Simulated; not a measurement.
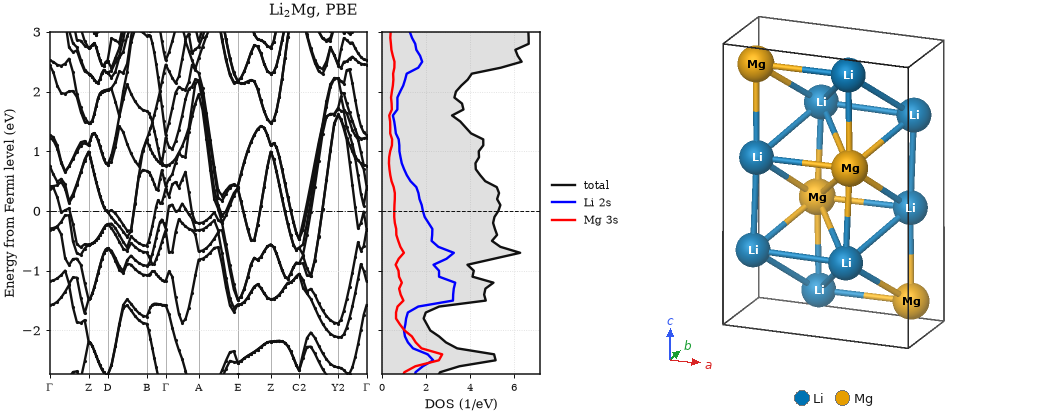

Band structure and density of states, beside the structure. Energies are counted from the Fermi level. The path runs straight from each named point to the next. The partial curves are projected on Löwdin-orthogonalised atomic shells; they sum to less than the total at higher energies, where shells without a projector contribute.

Input of the run:

```
crystal:
  lattice:
    - [6.0973348, 0.0, 0.0]
    - [0.0, 4.417619, 0.0]
    - [-0.6670325, 0.0, 9.0778297]
  atoms:
    - { symbol: Li, position: [0.386402, 0.75, 0.752791] }
    - { symbol: Li, position: [0.613598, 0.25, 0.247209] }
    - { symbol: Li, position: [0.886289, 0.75, 0.748446] }
    - { symbol: Li, position: [0.113711, 0.25, 0.251554] }
    - { symbol: Li, position: [0.867042, 0.75, 0.417419] }
    - { symbol: Li, position: [0.627905, 0.25, 0.917646] }
    - { symbol: Li, position: [0.132958, 0.25, 0.582581] }
    - { symbol: Li, position: [0.372095, 0.75, 0.082354] }
    - { symbol: Mg, position: [0.364441, 0.75, 0.413819] }
    - { symbol: Mg, position: [0.129635, 0.25, 0.915409] }
    - { symbol: Mg, position: [0.635559, 0.25, 0.586181] }
    - { symbol: Mg, position: [0.870365, 0.75, 0.084591] }
basis:
  ecutwfc: 420
kpoints:
  mp_grid: { grid: [6, 8, 4] }
  band_path:
    path:
      - [0.0, 0.0, 0.0]
      - [0.0, 0.5, 0.0]
      - [0.0, 0.5, 0.5]
      - [0.0, 0.0, 0.5]
      - [0.0, 0.0, 0.0]
      - [-0.5, 0.0, 0.5]
      - [-0.5, 0.5, 0.5]
      - [0.0, 0.5, 0.0]
      - [-0.5, 0.5, 0.0]
      - [-0.5, 0.0, 0.0]
      - [0.0, 0.0, 0.0]
    npoints: 10
hamiltonian:
  xc: pbe
scf:
  occupations: { method: gaussian, width: 0.1 }
  n_extra_bands: 30
output:
  forces: true
  stress: true
  eigenvalues: true
  populations: true
  dos: { projected: true, de: 0.02, nscf_kmesh: { grid: [8, 10, 5] } }
  bader: false
  write_density: true
  write_potential: true
  elf: true
  volumetric_format: npy
```

Launched with:
```bash
dft run input.yaml --threads 4 --pin off --max-ram 8192MiB --backend cpu --events-out ev --progress --plain --runs-dir out
```

Question: Does this material conduct, going by its bands?

Answer: A metal: 6 bands cross the Fermi level along this path.

Question: What is the density of states at the Fermi level?

Answer: The density of states at the Fermi level is about 5.2 per eV and cell (mean within 0.25 eV), or 0.43 per atom.

The structure is an invented one, so it need not be a known or stable phase.

Cost: the PBE single point behind this (12 atoms in its input) needed 91 s on 4 threads of Arm Neoverse N1, with a peak memory of 1.5 GiB. The host was shared, and the program was a development build.
